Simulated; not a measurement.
**Single-point calculation of Si3N2**

The run: single-point calculation of Si3N2 (R-3c, 10 atoms in the cell). Method and program: DFT PBE, scalar-relativistic, plane waves, PAW, spin-polarised.

The structure was made by swapping elements on the sites of another compound; it need not be a known phase. It belongs to a series of runs on one base structure; here: anti-corundum type (R-3c, No. 167). Figures and captions count atoms from 1; the log counts them from 0 in places.

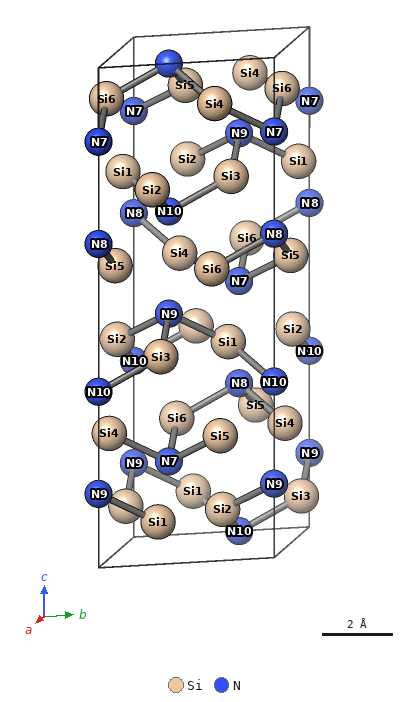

The structure as given in the input (ball-and-stick view of the cell 3 times as large as that of the calculation, set on its symmetry axes, seen slightly off an axis; atoms are numbered from 1 in the order of the input).

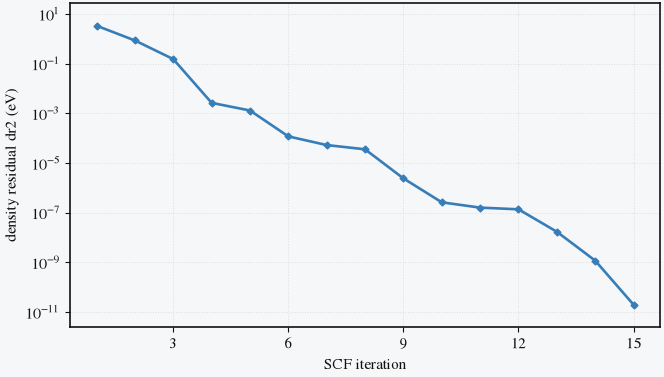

Convergence of the self-consistent field: density residual dr2 against the SCF iteration. The residual falls at every step.

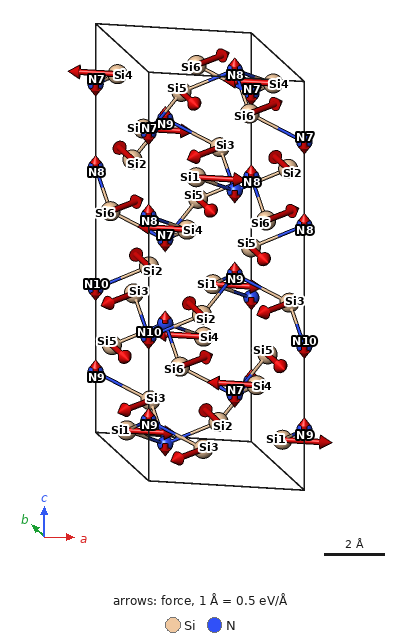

Forces on the atoms as red arrows (ball-and-stick view of the cell 3 times as large as that of the calculation, set on its symmetry axes, seen slightly off an axis; atoms are numbered from 1 in the order of the input). The largest act on all 6 Si atoms (0.86 eV/Å). The geometry is not a stationary point of this energy.

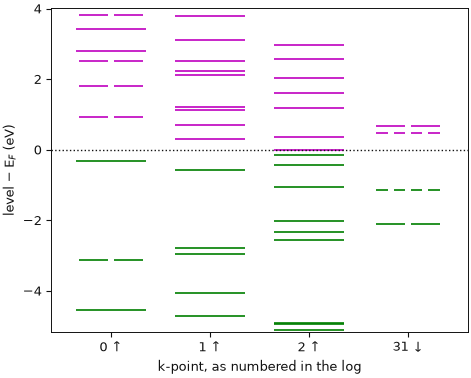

Kohn–Sham levels near the Fermi level (dotted) at the few k-points that the log prints; levels within 0.02 eV of each other stand side by side. The system is metallic on the full mesh.

These pictures come from the run below.

### Input
```yaml
crystal:
  lattice:
    - [2.667457493, 1.5400573016, 4.8551732109]
    - [-2.667457493, 1.5400573016, 4.8551732109]
    - [0.0, -3.0801146033, 4.8551732109]
  atoms:
    - { symbol: Si, position: [0.05625, 0.44375, 0.75] }
    - { symbol: Si, position: [0.75, 0.05625, 0.44375] }
    - { symbol: Si, position: [0.44375, 0.75, 0.05625] }
    - { symbol: Si, position: [0.94375, 0.55625, 0.25] }
    - { symbol: Si, position: [0.25, 0.94375, 0.55625] }
    - { symbol: Si, position: [0.55625, 0.25, 0.94375] }
    - { symbol: "N", position: [0.85218, 0.85218, 0.85218], spin: 1.0 }
    - { symbol: "N", position: [0.64782, 0.64782, 0.64782], spin: 1.0 }
    - { symbol: "N", position: [0.14782, 0.14782, 0.14782], spin: 1.0 }
    - { symbol: "N", position: [0.35218, 0.35218, 0.35218], spin: 1.0 }
basis:
  ecutwfc: 420
kpoints:
  mp_grid: { grid: [6, 6, 6] }
hamiltonian:
  xc: pbe
scf:
  occupations: { method: gaussian, width: 0.1 }
  lower_state_search: "off"
output:
  forces: true
  stress: true
  eigenvalues: true
  populations: true
magnetization:
  spin_polarized: true
```

Launched with:
```bash
dft run input.yaml --threads 1 --pin off --max-ram 2560MiB --backend cpu --events-out ev --progress --plain --runs-dir out
```

### Log
```
Engine: dft, x86_64-unknown-linux-gnu
Pseudopotentials: kind: paw
Pseudopotential: Si, paw, valence charge 4, recommended cutoff 420 eV (normal), Si.paw
Pseudopotential: N, paw, valence charge 5, recommended cutoff 420 eV (normal), N.paw
Functional definition: PBE
  parameter kappa = 0.804
  parameter beta = 0.06672455060314922
  exchange = pbe_x(kappa = kappa, mu = beta*pi^2/3)
  correlation = pbe_c(beta = beta)
Crystal: 10 atoms, lattice volume = 119.671 Å³
Basis set: ecut = 420 eV, 2327 PW (Γ), exchange–correlation on 80×80×80 points (8 copies of the dense FFT grid, shifted against one another)
Bands: 34, of which v1, the nominal top of the filled ones, is band 22 counted from 1 (21 counted from 0)
Symmetry: 12 space group operations
Space group: R-3c (ITA 167), of the structure as read, at distance tolerance 4.9e-5 Å
Magnetic group: BNS 167.103 (UNI 1333), of the structure as read, at distance tolerance 4.9e-5 Å
k-points: 32 of 216
Non-local potential: Si, projectors of the file, l = 0: 2, l = 1: 2, l = 2: 2
Non-local potential: N, projectors of the file, l = 0: 2, l = 1: 2, l = 2: 1
PAW form: soft (Blöchl's): semilocal exchange-correlation on the pseudo side does not see the compensation charge
PAW one-centre angular grid: Si, 110 points (default); XC on 64 Gauss nodes
PAW one-centre angular grid: N, 110 points (default); XC on 64 Gauss nodes
Initial density: superposition of atomic densities (chi_scale 0.1, normalization cell, long waves kept (reshape's long-wave potential 0.01 eV rms))
Starting moments: Σ|m| = 4 μB on 4 of 10 sites
Initial wavefunctions: pseudopotential atomic-orbital guess
Functional: x = pbe(κ = 0.804, μ = 0.2195149727645171), c = pbe(β = 0.06672455060314922)
SCF iter   1: F=—  HF=-5340.894603 eV  |F-HF|=—  |Δ(HF+E_count)|=         —  Δρ=5.23e-2 (↑2.09e-2 ↓5.23e-2)  dr2=3.34e0  dr2_m=1.15e0  M=0.854 μB ∫|m|=1.091 μB  β_m=0.30  ethr=3.10e-3  ⟨swp⟩=6.8  Hψ=10534  notcnv=0  defer=13
preconditioner: auto → Kerker (q_TF=auto, 2.309 Å⁻¹)  [metal: Δε(μ)=0.016 eV  Ē_g=10.683 eV  σ=0.100 eV  W_gap=0.09  n_scr=20 (ndim 8)  ℏωp=22.5 eV  f_vac=0.000  D(μ)=3.75/eV (n_scr^D=26)]
spin=Collinear: Kerker preconditioning applied to the charge; magnetization (m = ρ↑ − ρ↓) channel mixes plain (no charge-response kernel on spin).
SCF iter   2: F=—  HF=-5340.755783 eV  |F-HF|=—  |Δ(HF+E_count)|=   1.39e-1  Δρ=3.34e-2 (↑2.28e-2 ↓3.34e-2)  dr2=8.50e-1  dr2_m=7.20e-1  M=0.624 μB ∫|m|=0.851 μB  β_m=0.30  ethr=3.10e-3  ⟨swp⟩=2.3  Hψ=3637  notcnv=0  defer=306
SCF iter   3: F=—  HF=-5340.849408 eV  |F-HF|=—  |Δ(HF+E_count)|=   9.36e-2  Δρ=2.35e-2 (↑2.35e-2 ↓1.97e-2)  dr2=1.51e-1  dr2_m=4.54e-1  M=0.443 μB ∫|m|=0.673 μB  β_m=0.30  ethr=1.93e-3  ⟨swp⟩=2.5  Hψ=3204  notcnv=0  defer=332
SCF iter   4: F=—  HF=-5340.958252 eV  |F-HF|=—  |Δ(HF+E_count)|=   1.09e-1  Δρ=1.59e-2 (↑1.56e-2 ↓1.59e-2)  dr2=2.62e-3  dr2_m=2.70e-1  M=0.350 μB ∫|m|=0.547 μB  β_m=0.30  ethr=3.42e-4  ⟨swp⟩=3.0  Hψ=3920  notcnv=0  defer=347
SCF iter   5: F=—  HF=-5341.034432 eV  |F-HF|=—  |Δ(HF+E_count)|=   7.62e-2  Δρ=1.24e-2 (↑1.23e-2 ↓1.24e-2)  dr2=1.29e-3  dr2_m=1.67e-1  M=0.279 μB ∫|m|=0.445 μB  β_m=0.30  ethr=5.95e-6  ⟨swp⟩=2.0  Hψ=3253  notcnv=0  defer=347
SCF iter   6: F=—  HF=-5341.080351 eV  |F-HF|=—  |Δ(HF+E_count)|=   4.59e-2  Δρ=9.75e-3 (↑9.75e-3 ↓9.66e-3)  dr2=1.17e-4  dr2_m=1.03e-1  M=0.223 μB ∫|m|=0.362 μB  β_m=0.30  ethr=2.94e-6  ⟨swp⟩=2.0  Hψ=3283  notcnv=0  defer=342
SCF iter   7: F=—  HF=-5341.108393 eV  |F-HF|=—  |Δ(HF+E_count)|=   2.80e-2  Δρ=7.70e-3 (↑7.64e-3 ↓7.70e-3)  dr2=5.25e-5  dr2_m=6.46e-2  M=0.178 μB ∫|m|=0.296 μB  β_m=0.30  ethr=2.67e-7  ⟨swp⟩=3.5  Hψ=4517  notcnv=0  defer=342
Mixer restart at iter 7: flushing history
spin-set hold released at iteration 7 (site moments contracting): the magnetisation degrees of freedom join the quasi-Newton model from the next iteration; the mixer history was flushed
SCF iter   8: F=—  HF=-5341.125669 eV  |F-HF|=—  |Δ(HF+E_count)|=   1.73e-2  Δρ=6.10e-3 (↑6.07e-3 ↓6.10e-3)  dr2=3.54e-5  dr2_m=4.06e-2  M=0.142 μB ∫|m|=0.241 μB  β_m=0.56  ethr=1.19e-7  ⟨swp⟩=3.3  Hψ=4610  notcnv=0  defer=342
SCF iter   9: F=—  HF=-5341.154133 eV  |F-HF|=—  |Δ(HF+E_count)|=   2.85e-2  Δρ=9.50e-4 (↑9.40e-4 ↓9.50e-4)  dr2=2.39e-6  dr2_m=9.80e-4  M=0.020 μB ∫|m|=0.049 μB  β_m=0.82  ethr=8.04e-8  ⟨swp⟩=4.7  Hψ=6007  notcnv=0  defer=343
SCF iter  10: F=—  HF=-5341.154911 eV  |F-HF|=—  |Δ(HF+E_count)|=   7.78e-4  Δρ=9.42e-5 (↑9.42e-5 ↓9.34e-5)  dr2=2.60e-7  dr2_m=9.60e-6  M=0.000 μB ∫|m|=0.007 μB  β_m=0.91  ethr=5.44e-9  ⟨swp⟩=3.7  Hψ=5623  notcnv=0  defer=325
SCF iter  11: F=—  HF=-5341.154935 eV  |F-HF|=—  |Δ(HF+E_count)|=   2.39e-5  Δρ=1.02e-5 (↑8.83e-6 ↓1.02e-5)  dr2=1.59e-7  dr2_m=6.31e-8  M=0.000 μB ∫|m|=0.001 μB  β_m=0.96  ethr=2.27e-10  ⟨swp⟩=11.6  Hψ=12968  notcnv=0
SCF iter  12: F=—  HF=-5341.154935 eV  |F-HF|=—  |Δ(HF+E_count)|=   2.48e-7  Δρ=6.29e-6 (↑6.29e-6 ↓5.71e-6)  dr2=1.36e-7  dr2_m=8.52e-9  M=0.000 μB ∫|m|=0.000 μB  β_m=0.83  ethr=2.27e-10  ⟨swp⟩=4.1  Hψ=6621  notcnv=0
iter 13 did not close the SCF: its close was put off for a magnetic moment that had not settled (scf_convergence_deferred on its scf_iter line)
SCF iter  13: F=-5341.154935 eV  HF=-5341.154935 eV  |F-HF|=8.40e-9  |Δ(HF+E_count)|=   3.92e-9  Δρ=2.50e-6 (↑2.50e-6 ↓2.02e-6)  dr2=1.70e-8  dr2_m=2.00e-9  M=0.000 μB ∫|m|=0.000 μB  β_m=0.91  ethr=2.27e-10  ⟨swp⟩=2.0  Hψ=6877  notcnv=0
iter 14 did not close the SCF: its close was put off for a magnetic moment that had not settled (scf_convergence_deferred on its scf_iter line)
SCF iter  14: F=-5341.154935 eV  HF=-5341.154935 eV  |F-HF|=5.82e-10  |Δ(HF+E_count)|=   5.22e-9  Δρ=6.48e-7 (↑6.48e-7 ↓5.26e-7)  dr2=1.17e-9  dr2_m=1.34e-10  M=0.000 μB ∫|m|=0.000 μB  β_m=0.96  ethr=3.86e-11  ⟨swp⟩=1.8  Hψ=5639  notcnv=0
SCF iter  15: F=-5341.154935 eV  HF=-5341.154935 eV  |F-HF|=1.09e-11  |Δ(HF+E_count)|=  3.67e-10  Δρ=7.84e-8 (↑7.84e-8 ↓7.18e-8)  dr2=1.97e-11  dr2_m=2.17e-12  M=0.000 μB ∫|m|=0.000 μB  ethr=2.66e-12  ⟨swp⟩=1.0  Hψ=5524  notcnv=0
WARN: the starting moments were not kept: the SCF closed with an absolute magnetisation of 5.2e-6 μB, where they sum to 4 μB in size (4 sites). That is at most 0.1 of that sum. Measured as dr2_m measures the in/out step, that magnetisation stands 9.5e-13 eV from none, at or under the dr2_threshold of 1.0e-7 eV: it is no larger than a step whose dr2_m would equal this threshold. The system may hold no moment; this SCF shows only that its start led to no more than that. To try another start: raise the starting moments (crystal.atoms[].spin, magnetization.per_species, magnetization.initial_magnetization, or on a non-collinear deck that types none of these the spinor_matrix: blocks that start its atoms; where the total moment is fixed, keep their sum and leave initial_magnetization as it is; typed ones take the place of any that the run laid by itself, positive ones on a crystal's lanthanoids without a Hubbard term where scf.initial_density.shell_occupations: [] is typed) or, if the notice of its spin-set hold's release reads "site moments contracting" or "site moments show no strong build", lengthen the hold (scf.mixing.spin_hold: { on: { confirm: 4 } }). Each may lead to a state that holds a moment. A second SCF, from the converged charge density, with the starting moments and any scf.initial_density.shell_occupations laid on it anew, would have followed, and was not run: the deck does not ask for one (magnetization.retry_lost_moments is false, the default). To let it run, set magnetization.retry_lost_moments: true and run the deck again, where that key's refused combinations let it; where memory then withholds it, that run's warning says so.
SCF 1 converged in 15 iterations: F = -5341.154935 eV  dr2 = 1.97e-11
  greatest PAW one-centre occupation: 0.830 electrons in one spin orbital (limit 2), on the N atom at site 9 (counted from 0), in its partial waves of l = 0
SCF converged after 15 iterations
Magnetization: 0.0000 μB (22.0000 up, 22.0000 down)
Absolute magnetization: 0.0000 μB (∫|ρ↑−ρ↓|, with the PAW one-centre terms)
Spin contamination: 0.0000 ħ² per cell (⟨S²⟩ above its minimum at these occupations)
Per-site moments (μB) at R_I (Å): [(8.276234774009611e-8, 0.8576070435793426), (8.276234772249569e-8, 0.8576070435793425), (8.276234773604847e-8, 0.8576070435793425), (8.276234773724848e-8, 0.857607043579342), (8.276234775635553e-8, 0.8576070435793423), (8.276234771928303e-8, 0.8576070435793423), (1.31389663968982e-7, 0.857607043579342), (1.3138966396954748e-7, 0.8576070435793423), (1.3138966397688297e-7, 0.8576070435793426), (1.3138966396044469e-7, 0.8576070435793425)]
Free energy (F): -5341.154935 eV
Harris-Foulkes:  -5341.154935 eV  (|F-HF|=1.09e-11)
Internal energy: -5341.136424 eV  (E = F + TS)
E sigma→0 (E₀):  -5341.145679 eV
Entropy (-TS):   -0.018511 eV (-1.851 meV/atom)
Fermi energy:    10.379211 eV
--- Per-component energies (eV) ---
  E_band       = 122.637568
  E_kinetic    = 752.816877
  E_local      = -918.528744  (includes V_loc(G=0)·N_el)
  E_nonlocal   = 337.004045
  E_hartree    = 310.477028
  E_xc         = -572.684672
  E_vxc        = -587.555747  (∫ρ·V_xc dr)
  E_paw        = -3576.439989  (= ΣΔE_a)
  E_vpaw       = -82.053446  (= ΣTr[D̂ρ^β])
  E_aug_tail   = 0.000383  (compensation charges beyond the density's cutoff)
  E_ewald      = -1673.781352
  E_smearing   = -0.018511  (= −TS)
  E_closure    = -0.000000  (closes the sum)
  Σ components = -5341.154935   (vs F -5341.154935, Δ=0.00e0)
--- Forces (eV/Å), atoms counted from 1 ---
  atom   1  Si     0.86255178    -0.00000000     0.00000000
  atom   2  Si    -0.43127589     0.74699175     0.00000000
  atom   3  Si    -0.43127589    -0.74699175    -0.00000000
  atom   4  Si    -0.86255178    -0.00000000     0.00000000
  atom   5  Si     0.43127589    -0.74699175    -0.00000000
  atom   6  Si     0.43127589     0.74699175     0.00000000
  atom   7  N      0.00000000     0.00000000    -0.22709091
  atom   8  N      0.00000000    -0.00000000     0.22709091
  atom   9  N     -0.00000000    -0.00000000     0.22709091
  atom  10  N      0.00000000     0.00000000    -0.22709091
  max |Σ_I F_I| component: 2.22e-16 eV/Å
--- Stress (GPa, compression-positive) ---
       -1.889225       0.000000       0.000000
        0.000000      -1.889225      -0.000000
       -0.000000      -0.000000       0.704564
  P = ⅓ Tr σ = -1.0246 GPa (-10.246 kbar)
--- Band table (eV; the first three rows and the last of 64) ---
  k-point 0 ↑: bands = ["-8.1549", "-6.1229", "-5.8636", "-5.2021", "-0.0034", "0.8067", "0.8067", "2.2609", "2.2609", "2.3146", "2.3146", "2.9313", "3.9601", "4.7352", "4.7352", "5.1110", "5.8442", "7.2569", "7.2569", "10.0462", "11.3082", "11.3082", "12.1938", "12.1938", "12.9002", "12.9002", "13.1632", "13.8077", "14.1915", "14.1915", "14.4181", "14.4181", "15.2150", "15.2683"]
  k-point 1 ↑: bands = ["-8.0220", "-6.1483", "-5.9810", "-5.3193", "0.0478", "0.6902", "0.7034", "1.7376", "2.0918", "2.7703", "2.8636", "2.9030", "3.8176", "4.5280", "5.0717", "5.6631", "6.3195", "7.4285", "7.5955", "9.7942", "10.6701", "11.0800", "11.5108", "11.6036", "12.4871", "12.6037", "12.8845", "13.4983", "14.1796", "14.6237", "14.7794", "14.8852", "15.0324", "15.6170"]
  k-point 2 ↑: bands = ["-7.6433", "-6.4988", "-6.0065", "-5.5846", "0.4069", "0.6145", "0.6493", "1.1771", "1.4590", "2.4490", "3.6130", "3.6559", "3.8294", "5.2674", "5.4481", "5.4714", "7.8254", "8.0588", "8.3453", "9.3141", "9.9379", "10.2247", "10.3845", "10.7259", "11.5583", "11.9995", "12.3983", "12.9586", "13.3407", "15.0094", "15.1249", "15.2930", "15.3657", "15.9009"]
  k-point 31 ↓: bands = ["-7.2820", "-7.2820", "-5.5980", "-5.5980", "0.9659", "0.9659", "0.9659", "0.9659", "1.5126", "1.5126", "4.3094", "4.3094", "4.3094", "4.3094", "4.8042", "4.8042", "8.2815", "8.2815", "9.2499", "9.2499", "9.2499", "9.2499", "10.8493", "10.8493", "10.8493", "10.8493", "11.0464", "11.0464", "15.5007", "15.5007", "15.5007", "15.5007", "16.5644", "16.5644"]
--- Löwdin populations: 10 sites ---
  site symbol       q [e]    m [muB]
     0     Si      3.4204     0.0000
     1     Si      3.4204     0.0000
     2     Si      3.4204     0.0000
     3     Si      3.4204     0.0000
     4     Si      3.4204     0.0000
     5     Si      3.4204     0.0000
     6      N      5.7060     0.0000
     7      N      5.7060     0.0000
     8      N      5.7060     0.0000
     9      N      5.7060     0.0000
  spilling = 0.014846 (of n_electrons = 44.000000)
```

### File populations.tsv
```
# site	symbol	l	j	q_up	q_dn
# orbitals = lowdin
# n_electrons = 44.000000
# spilling = 0.014846
0	Si	0_3S	-	0.715480	0.715479
0	Si	1_3P	-	0.994736	0.994736
1	Si	0_3S	-	0.715480	0.715479
1	Si	1_3P	-	0.994736	0.994736
2	Si	0_3S	-	0.715480	0.715479
2	Si	1_3P	-	0.994736	0.994736
3	Si	0_3S	-	0.715480	0.715479
3	Si	1_3P	-	0.994736	0.994736
4	Si	0_3S	-	0.715480	0.715479
4	Si	1_3P	-	0.994736	0.994736
5	Si	0_3S	-	0.715480	0.715479
5	Si	1_3P	-	0.994736	0.994736
6	N	0_2S	-	0.851108	0.851108
6	N	1_2P	-	2.001916	2.001916
7	N	0_2S	-	0.851108	0.851108
7	N	1_2P	-	2.001916	2.001916
8	N	0_2S	-	0.851108	0.851108
8	N	1_2P	-	2.001916	2.001916
9	N	0_2S	-	0.851108	0.851108
9	N	1_2P	-	2.001916	2.001916
```

### Results in brief

```json
{"quantity": "outcome", "value": "converged"}
{"quantity": "space group (tolerance 0.01 Å)", "value": "R-3c (167)"}
{"quantity": "electrons treated", "value": "44"}
{"quantity": "free energy", "value": "−5341.1549 eV"}
{"quantity": "Fermi energy", "value": "10.379 eV"}
{"quantity": "gap on the k-point mesh", "value": "none (metallic)"}
{"quantity": "net moment of the cell", "value": "0.00 μB"}
{"quantity": "integrated absolute moment", "value": "0.00 μB"}
{"quantity": "pressure", "value": "−1.02 GPa"}
{"quantity": "largest force (length of the vector)", "value": "0.863 eV/Å"}
{"quantity": "hardware", "value": "1 thread of Intel Xeon @ 2.90GHz (Ice Lake), 192 GiB of memory available, shared host"}
{"quantity": "wall time", "value": "28 s"}
{"quantity": "peak memory", "value": "0.55 GiB"}
```

Warnings of the run: some starting moments were not kept.
